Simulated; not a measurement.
# CH$_{7}$O$_{2}$PSi$_{2}$: what the fields show

The calculation's input:

```
crystal:
  periodic: [false, false, false]
  atoms:
    - symbol: C
      position_ang: [0.298836, 1.686110, -2.028812]
    - symbol: O
      position_ang: [0.608470, 0.650266, -1.084272]
    - symbol: O
      position_ang: [-1.701278, 1.444705, -0.190140]
    - symbol: P
      position_ang: [0.593510, 1.474343, 2.063111]
    - symbol: Si
      position_ang: [-0.381211, 0.512442, 0.261536]
    - symbol: Si
      position_ang: [-1.500977, 2.264912, -1.646998]
    - symbol: H
      position_ang: [-0.401049, 0.970967, 2.959950]
    - symbol: H
      position_ang: [1.471285, 0.364272, 2.272781]
    - symbol: H
      position_ang: [-0.763257, -0.908452, 0.457377]
    - symbol: H
      position_ang: [1.024412, 2.514311, -1.930116]
    - symbol: H
      position_ang: [0.410111, 1.279799, -3.048180]
    - symbol: H
      position_ang: [-1.625258, 3.735704, -1.459722]
    - symbol: H
      position_ang: [-2.499393, 1.805227, -2.650936]
basis:
  gaussian: {orbitals: def2-SVPD}
hamiltonian: {xc: {name: PBE0}}
output: {forces: true, orbitals: {seedname: orbitals}}
```

Command:

```sh
dft run input.yaml --threads 4 --pin off --max-ram 7830MiB --events-out events.jsonl --progress --plain --runs-dir runs
```

Geometry: B3LYP-D3(BJ)/def2-SVP.

The calculation used isolated molecule in a Gaussian basis; Kohn-Sham density functional theory, functional PBE0.

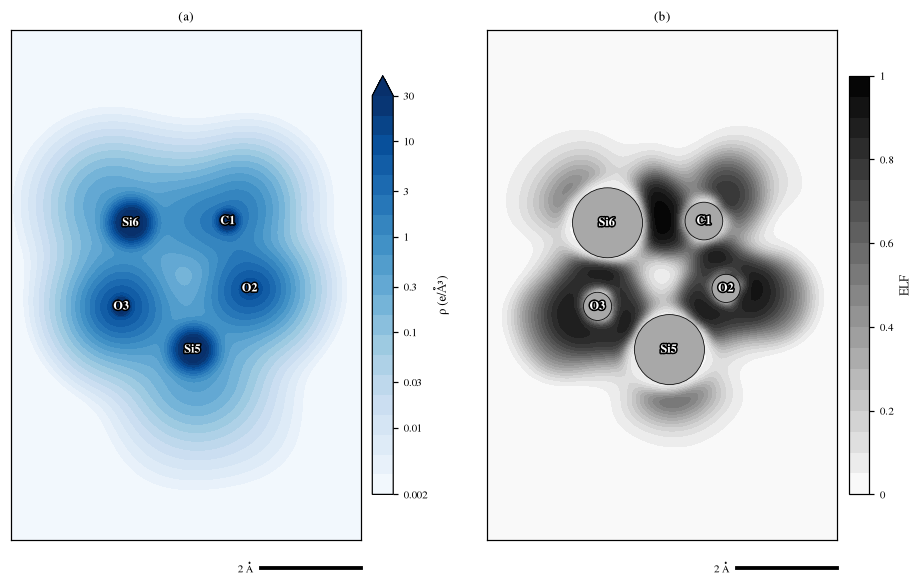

Figure 1. (a) total electron density; (b) ELF on the plane of atoms Si5, O3 and Si6. Grey discs cover the atomic cores in the ELF map.

> Describe what can be read from this map.

The plane passes through C, O and Si nuclei.
C–O (1.44 Å): ρ at the midpoint is about 1.9 e/Å³, with its minimum of 1.6 e/Å³ about 0.5 Å from C; the ELF peaks at about 0.85 between the atoms (a polar covalent bond).
Si–O (1.68 Å): ρ is about 1.1 e/Å³ halfway; the ELF peaks at about 0.90 between the atoms; a polar covalent bond.
C–Si (1.93 Å): ρ is about 0.93 e/Å³ halfway; the ELF peaks at about 1 between the atoms: localised, covalent bonding.
The ELF also peaks beside O3 and O2, away from the bonds: lone-pair regions.

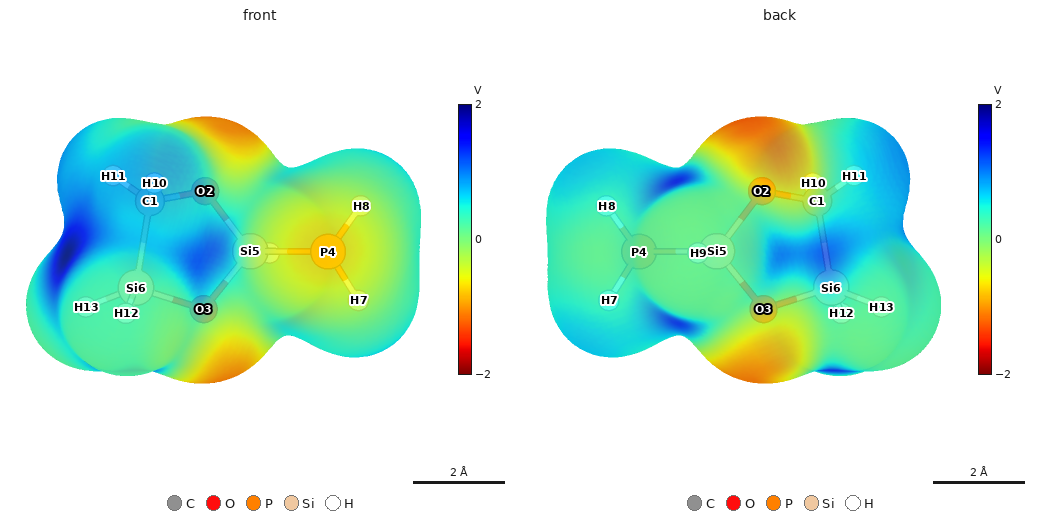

Figure 2. The electrostatic potential painted on the density surface at 0.002 e/bohr³, seen from the front and from behind; the colour scale runs from red (negative) to blue (positive).

> Describe the electrostatic potential map.

The most negative region (about −1.2 V) lies over O2, the most positive (about +1.7 V) over Si6. O2 is a likely acceptor of a hydrogen bond.

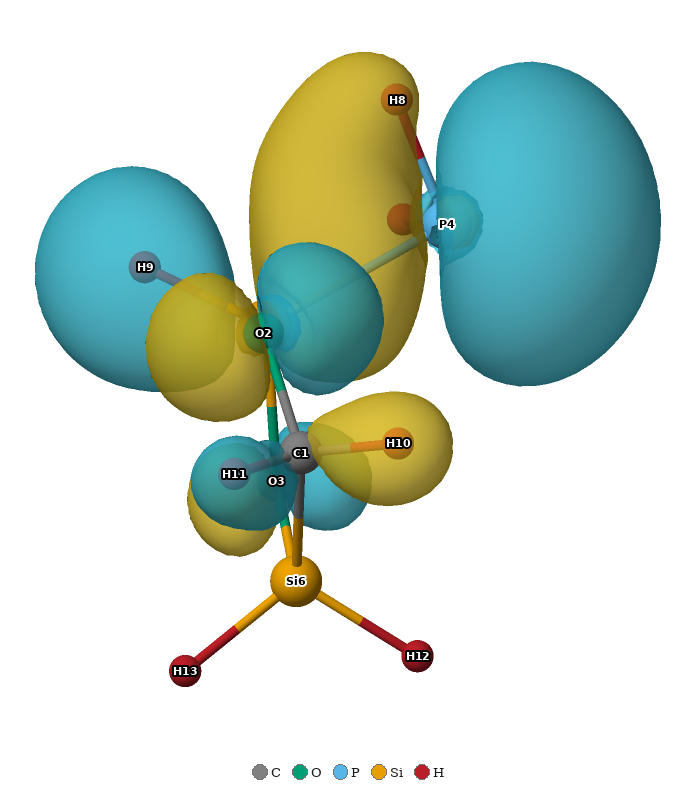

Figure 3. The HOMO at ±0.06 Å⁻³ᐟ² (yellow and cyan are the two phases), seen at an oblique angle.

> Describe this orbital and give its energy.

It lies mainly on P4 (about 55 %), Si5 (about 15 %), H9 (about 10 %) and O2 (about 10 %). Its energy is −7.46 eV.

Run time: the run behind this (13 atoms in its input) needed 5.1 s of wall time on 4 threads of Arm Neoverse V2. The host was shared with other jobs. The program was a development build.
